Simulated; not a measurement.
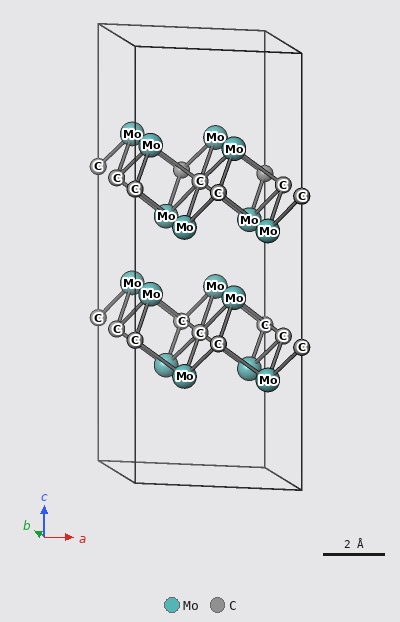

Fig. 1: The input geometry (ball-and-stick view of the 2 × 2 repeat of the cell, with the vacuum cut short, seen slightly off an axis). An atom can appear more than once, as a periodic image. Near neighbours in the periodic cell (some may lie outside the picture): Mo has 3 C at 2.08 to 2.13 Å; C has 6 Mo at 2.08 to 2.13 Å.

## Geometry relaxation, with input and output: Mo$_{2}$C (part 1 of 3)

The run: geometry relaxation of Mo$_{2}$C (slab, 6 atoms in the cell). Method and program: DFT PBE+D3(BJ), scalar-relativistic, plane waves, PAW, no spin polarisation.

The input holds or restrains some coordinates. Forces given for the steps count only the free coordinates.

**Input file**
```yaml
crystal:
  lattice:
    - [2.8837299882, 0.0, 0.0]
    - [-1.4418649941, 2.4973834275, 0.0]
    - [0.0, 0.0, 22.5975467059]
  atoms:
    - { symbol: Mo, position: [0.3333333333, 0.6666666667, 0.312747634] }
    - { symbol: Mo, position: [0.6666666667, 0.3333333333, 0.1991366611] }
    - { symbol: C, position: [0.0, 0.0, 0.2543108702] }
    - { symbol: Mo, position: [0.3333333333, 1.6666666667, 0.5318978693] }
    - { symbol: Mo, position: [0.6666666667, 1.3333333333, 0.4182875985] }
    - { symbol: C, position: [0.0, 1.0, 0.4767243881] }
basis:
  ecutwfc: 420
kpoints:
  mp_grid: { grid: [12, 12, 1] }
hamiltonian:
  xc: pbe
  dispersion: d3bj
scf:
  occupations: { method: gaussian, width: 0.1 }
output:
  forces: true
  eigenvalues: true
relax:
  adjacent_minimum: "off"
  f_tol: 0.003
  max_steps: 20
  constraints: [{ site: 1 }, { sites: [0, 2, 3, 4, 5], fix: xy }]
efield:
  axis: 3
  dipole_correction: true
  ramp_width: 0.04
```

Run on 1 thread of Intel Xeon (Sapphire Rapids), 64 GiB of memory available, shared host.

Launched with:
```bash
dft run input.yaml --threads 1 --pin off --max-ram 3072MiB --backend cpu --events-out ev --progress --plain --runs-dir out
```

**What the program printed**
```
Engine: dft, x86_64-unknown-linux-gnu
Pseudopotentials: kind: paw
Pseudopotential: Mo, paw, valence charge 14, recommended cutoff 420 eV (normal), Mo.paw
Pseudopotential: C, paw, valence charge 4, recommended cutoff 420 eV (normal), C.paw
Functional definition: PBE
  parameter kappa = 0.804
  parameter beta = 0.06672455060314922
  exchange = pbe_x(kappa = kappa, mu = beta*pi^2/3)
  correlation = pbe_c(beta = beta)
Crystal: 6 atoms, lattice volume = 162.743 Å³
Basis set: ecut = 420 eV, 3207 PW (Γ), exchange–correlation on 40×40×320 points (8 copies of the dense FFT grid, shifted against one another)
Bands: 39, of which v1, the nominal top of the filled ones, is band 32 counted from 1 (31 counted from 0)
Symmetry: 6 space group operations
k-points: 19 of 144 (time reversal used)
Non-local potential: Mo, projectors of the file, l = 0: 3, l = 1: 2, l = 2: 2, l = 3: 1
Non-local potential: C, projectors of the file, l = 0: 2, l = 1: 2, l = 2: 1
PAW form: soft (Blöchl's): semilocal exchange-correlation on the pseudo side does not see the compensation charge
PAW one-centre angular grid: Mo, 590 points (default); XC on 64 Gauss nodes
PAW one-centre angular grid: C, 110 points (default); XC on 64 Gauss nodes
Initial density: superposition of atomic densities (neutral atoms: chi_scale 0, normalization atom), corrected by the library's trained network
Initial wavefunctions: pseudopotential atomic-orbital guess
Functional: x = pbe(κ = 0.804, μ = 0.2195149727645171), c = pbe(β = 0.06672455060314922)
SCF iter   1: F=—  HF=-20325.894754 eV  |F-HF|=—  |Δ(HF+E_count)|=         —  Δρ=5.69e-3  dr2=1.09e-1  ethr=1.77e-3  p=0.000 e·Å  D=1.10e-6 V/Å  ΔV_dip=-0.00 eV  dr2_dipole=4.73e-6  V_vac-E_F(+/−)=5.21/5.22 eV  ⟨swp⟩=8.5  Hψ=3879  notcnv=0
efield: sawtooth ramp at fractional position 0.8455 (placed from the atoms, in the widest stretch of the axis that holds none; the zero of the levels goes with the place), width 0.0400; the density the first Hamiltonian is built on has a dipole p = 0.000 e·Å; the dipole correction subtracts the counter field D = 1.10e-6 V/Å, which shifts the + side's vacuum level by -0.00 eV against the − side's; the planar-averaged density in the ramp window peaks in size at 1.3e-4 e/Å³
preconditioner: auto → LDOS  [metal: Δε(μ)=0.021 eV  Ē_g=5.998 eV  σ=0.100 eV  W_gap=0.12  n_scr=16 (ndim 8)  ℏωp=16.5 eV  f_vac=0.495  D(μ)=5.77/eV (n_scr^D=36)  β→1.0]
SCF iter   2: F=—  HF=-20325.892938 eV  |F-HF|=—  |Δ(HF+E_count)|=   1.82e-3  Δρ=1.90e-3  dr2=8.14e-3  ethr=1.71e-4  p=0.000 e·Å  D=3.83e-5 V/Å  ΔV_dip=-0.00 eV  dr2_dipole=3.27e-7  V_vac-E_F(+/−)=5.03/5.03 eV  ⟨swp⟩=2.4  Hψ=1202  notcnv=0  defer=6
SCF iter   3: F=—  HF=-20325.892729 eV  |F-HF|=—  |Δ(HF+E_count)|=   2.09e-4  Δρ=9.08e-4  dr2=4.43e-3  ethr=1.27e-5  p=-0.000 e·Å  D=-5.39e-6 V/Å  ΔV_dip=0.00 eV  dr2_dipole=1.66e-7  V_vac-E_F(+/−)=5.04/5.04 eV  ⟨swp⟩=2.5  Hψ=1247  notcnv=0  defer=6
SCF iter   4: F=—  HF=-20325.892145 eV  |F-HF|=—  |Δ(HF+E_count)|=   5.84e-4  Δρ=2.32e-4  dr2=1.35e-4  ethr=6.93e-6  p=0.000 e·Å  D=2.17e-5 V/Å  ΔV_dip=-0.00 eV  dr2_dipole=1.64e-7  V_vac-E_F(+/−)=5.02/5.02 eV  ⟨swp⟩=2.7  Hψ=1208  notcnv=0  defer=6
SCF iter   5: F=—  HF=-20325.892147 eV  |F-HF|=—  |Δ(HF+E_count)|=   1.80e-6  Δρ=5.22e-5  dr2=1.08e-5  ethr=2.11e-7  p=0.000 e·Å  D=8.81e-7 V/Å  ΔV_dip=-0.00 eV  dr2_dipole=3.01e-8  V_vac-E_F(+/−)=5.01/5.01 eV  ⟨swp⟩=2.9  Hψ=1346  notcnv=0  defer=5
SCF iter   6: F=—  HF=-20325.892148 eV  |F-HF|=—  |Δ(HF+E_count)|=   1.61e-6  Δρ=1.21e-5  dr2=5.80e-7  ethr=1.68e-8  p=0.000 e·Å  D=5.79e-6 V/Å  ΔV_dip=-0.00 eV  dr2_dipole=9.66e-9  V_vac-E_F(+/−)=5.01/5.01 eV  ⟨swp⟩=2.6  Hψ=1139  notcnv=0  defer=5
SCF iter   7: F=-20325.892149 eV  HF=-20325.892149 eV  |F-HF|=1.67e-8  |Δ(HF+E_count)|=   2.14e-7  Δρ=4.11e-6  dr2=6.33e-8  ethr=3.52e-10  p=0.000 e·Å  D=1.93e-6 V/Å  ΔV_dip=-0.00 eV  dr2_dipole=1.25e-9  V_vac-E_F(+/−)=5.01/5.01 eV  ⟨swp⟩=11.5  Hψ=3819  notcnv=0
SCF 1 converged in 7 iterations: F = -20325.892149 eV  dr2 = 6.33e-8
  greatest PAW one-centre occupation: 0.998 electrons in one spin orbital (limit 2), on the Mo atom at site 3 (counted from 0), in its partial waves of l = 0
relax step   1: F+E_penalty+E_count = -20325.89214872 eV  Δ(F+E_penalty+E_count) = +0.000e0 eV  max|allowed force component| = 4.056e-1 eV/Å  Δτ_max = 0.0000 Å  (7 SCF iters, dr2 threshold 2.25e-7 eV, accepted)
Initial density: handed on by an earlier stage of this run
Initial wavefunctions: those handed on with the density
SCF iter   1: F=—  HF=-20326.064568 eV  |F-HF|=—  |Δ(HF+E_count)|=         —  Δρ=1.83e-2  dr2=3.59e0  ethr=3.10e-3  p=0.000 e·Å  D=1.73e-6 V/Å  ΔV_dip=-0.00 eV  dr2_dipole=9.33e-1  V_vac-E_F(+/−)=4.99/4.99 eV  ⟨swp⟩=6.3  Hψ=2343  notcnv=0  defer=19
efield: sawtooth ramp at fractional position 0.8455 (handed on by an earlier solve), width 0.0400; the density the first Hamiltonian is built on has a dipole p = 0.000 e·Å; the dipole correction subtracts the counter field D = 1.73e-6 V/Å, which shifts the + side's vacuum level by -0.00 eV against the − side's; the planar-averaged density in the ramp window peaks in size at 2.6e-6 e/Å³
preconditioner: auto → LDOS  [metal: Δε(μ)=0.037 eV  Ē_g=6.146 eV  σ=0.100 eV  W_gap=0.20  n_scr=16 (ndim 8)  ℏωp=16.5 eV  f_vac=0.503  D(μ)=6.19/eV (n_scr^D=48)  β→1.0]
SCF iter   2: F=—  HF=-20325.967783 eV  |F-HF|=—  |Δ(HF+E_count)|=   9.68e-2  Δρ=7.93e-3  dr2=5.43e-1  ethr=3.10e-3  p=-0.005 e·Å  D=-5.45e-3 V/Å  ΔV_dip=0.12 eV  dr2_dipole=1.32e-1  V_vac-E_F(+/−)=5.15/5.03 eV  ⟨swp⟩=2.2  Hψ=1237  notcnv=0  defer=23
SCF iter   3: F=—  HF=-20325.945271 eV  |F-HF|=—  |Δ(HF+E_count)|=   2.25e-2  Δρ=6.60e-3  dr2=1.95e-1  ethr=8.48e-4  p=0.001 e·Å  D=1.18e-3 V/Å  ΔV_dip=-0.03 eV  dr2_dipole=3.12e-2  V_vac-E_F(+/−)=5.00/5.03 eV  ⟨swp⟩=3.1  Hψ=1433  notcnv=0  defer=23
SCF iter   4: F=—  HF=-20325.915049 eV  |F-HF|=—  |Δ(HF+E_count)|=   3.02e-2  Δρ=1.01e-3  dr2=4.50e-3  ethr=3.05e-4  p=-0.001 e·Å  D=-7.05e-4 V/Å  ΔV_dip=0.02 eV  dr2_dipole=7.04e-4  V_vac-E_F(+/−)=5.06/5.04 eV  ⟨swp⟩=3.1  Hψ=1536  notcnv=0  defer=23
SCF iter   5: F=—  HF=-20325.914897 eV  |F-HF|=—  |Δ(HF+E_count)|=   1.53e-4  Δρ=3.32e-4  dr2=2.85e-4  ethr=7.03e-6  p=0.000 e·Å  D=1.14e-4 V/Å  ΔV_dip=-0.00 eV  dr2_dipole=2.48e-5  V_vac-E_F(+/−)=5.04/5.04 eV  ⟨swp⟩=2.4  Hψ=1162  notcnv=0  defer=23
SCF iter   6: F=—  HF=-20325.914877 eV  |F-HF|=—  |Δ(HF+E_count)|=   1.93e-5  Δρ=1.04e-4  dr2=6.59e-5  ethr=4.45e-7  p=0.000 e·Å  D=1.66e-4 V/Å  ΔV_dip=-0.00 eV  dr2_dipole=9.26e-6  V_vac-E_F(+/−)=5.04/5.04 eV  ⟨swp⟩=3.1  Hψ=1441  notcnv=0  defer=23
SCF iter   7: F=—  HF=-20325.914881 eV  |F-HF|=—  |Δ(HF+E_count)|=   3.23e-6  Δρ=4.57e-5  dr2=1.72e-5  ethr=1.03e-7  p=0.000 e·Å  D=1.42e-4 V/Å  ΔV_dip=-0.00 eV  dr2_dipole=2.58e-7  V_vac-E_F(+/−)=5.04/5.05 eV  ⟨swp⟩=2.2  Hψ=981  notcnv=0  defer=23
SCF iter   8: F=-20325.914879 eV  HF=-20325.914880 eV  |F-HF|=1.13e-6  |Δ(HF+E_count)|=   2.85e-7  Δρ=1.33e-5  dr2=1.43e-6  ethr=1.61e-8  p=0.000 e·Å  D=1.51e-4 V/Å  ΔV_dip=-0.00 eV  dr2_dipole=3.50e-8  V_vac-E_F(+/−)=5.04/5.05 eV  ⟨swp⟩=11.3  Hψ=3320  notcnv=0
SCF 2 converged in 8 iterations: F = -20325.914879 eV  dr2 = 1.43e-6
  greatest PAW one-centre occupation: 0.998 electrons in one spin orbital (limit 2), on the Mo atom at site 4 (counted from 0), in its partial waves of l = 0
relax step   2: F+E_penalty+E_count = -20325.91487913 eV  Δ(F+E_penalty+E_count) = -2.273e-2 eV  max|allowed force component| = 8.341e-1 eV/Å  Δτ_max = 0.1984 Å  (8 SCF iters, dr2 threshold 1.03e-5 eV, accepted)
iter 1 solved again at ethr=6.92e-4 eV; its pass at ethr=3.10e-3 eV (dr2=4.43e-1 eV) is discarded
SCF iter   1: F=—  HF=-20325.981713 eV  |F-HF|=—  |Δ(HF+E_count)|=         —  Δρ=7.97e-3  dr2=4.01e-1  ethr=6.92e-4  p=0.000 e·Å  D=1.51e-4 V/Å  ΔV_dip=-0.00 eV  dr2_dipole=1.56e-1  V_vac-E_F(+/−)=5.02/5.02 eV  ⟨swp⟩=2.0  Hψ=2648  notcnv=0  defer=22
efield: sawtooth ramp at fractional position 0.8455 (handed on by an earlier solve), width 0.0400; the density the first Hamiltonian is built on has a dipole p = 0.000 e·Å; the dipole correction subtracts the counter field D = 1.51e-4 V/Å, which shifts the + side's vacuum level by -0.00 eV against the − side's; the planar-averaged density in the ramp window peaks in size at 5.2e-6 e/Å³
preconditioner: auto → LDOS  [metal: Δε(μ)=0.035 eV  Ē_g=6.253 eV  σ=0.100 eV  W_gap=0.19  n_scr=16 (ndim 8)  ℏωp=16.5 eV  f_vac=0.505  D(μ)=3.95/eV (n_scr^D=14)  β→1.0]
SCF iter   2: F=—  HF=-20325.970937 eV  |F-HF|=—  |Δ(HF+E_count)|=   1.08e-2  Δρ=5.46e-3  dr2=1.20e-1  ethr=6.27e-4  p=-0.002 e·Å  D=-2.46e-3 V/Å  ΔV_dip=0.06 eV  dr2_dipole=1.05e-2  V_vac-E_F(+/−)=5.04/4.98 eV  ⟨swp⟩=3.1  Hψ=1165  notcnv=0  defer=22
SCF iter   3: F=—  HF=-20325.953443 eV  |F-HF|=—  |Δ(HF+E_count)|=   1.75e-2  Δρ=1.52e-3  dr2=1.17e-2  ethr=1.87e-4  p=0.000 e·Å  D=3.53e-4 V/Å  ΔV_dip=-0.01 eV  dr2_dipole=1.70e-3  V_vac-E_F(+/−)=5.02/5.02 eV  ⟨swp⟩=3.0  Hψ=1383  notcnv=0  defer=22
SCF iter   4: F=—  HF=-20325.951869 eV  |F-HF|=—  |Δ(HF+E_count)|=   1.57e-3  Δρ=2.88e-4  dr2=4.32e-4  ethr=1.83e-5  p=0.000 e·Å  D=1.50e-4 V/Å  ΔV_dip=-0.00 eV  dr2_dipole=1.52e-4  V_vac-E_F(+/−)=5.01/5.02 eV  ⟨swp⟩=2.3  Hψ=1159  notcnv=0  defer=22
SCF iter   5: F=-20325.951884 eV  HF=-20325.951881 eV  |F-HF|=3.17e-6  |Δ(HF+E_count)|=   1.24e-5  Δρ=9.38e-5  dr2=1.62e-5  ethr=6.79e-8  p=0.000 e·Å  D=7.03e-5 V/Å  ΔV_dip=-0.00 eV  dr2_dipole=3.56e-7  V_vac-E_F(+/−)=5.01/5.02 eV  ⟨swp⟩=10.9  Hψ=4643  notcnv=0
SCF 3 converged in 5 iterations: F = -20325.951884 eV  dr2 = 1.62e-5
relax step   3: F+E_penalty+E_count = -20325.95188406 eV  Δ(F+E_penalty+E_count) = -3.700e-2 eV  max|allowed force component| = 1.524e-1 eV/Å  Δτ_max = 0.0862 Å  (5 SCF iters, dr2 threshold 4.35e-5 eV, accepted)
iter 1 solved again at ethr=4.33e-4 eV; its pass at ethr=3.10e-3 eV (dr2=2.77e-1 eV) is discarded
```

Cost: the PBE+D3(BJ) relaxation behind this (6 atoms in its input) took 70 s (wall time) on one thread of Intel Xeon Platinum 8488C (Sapphire Rapids). The machine was shared with other jobs. The program was a development build.
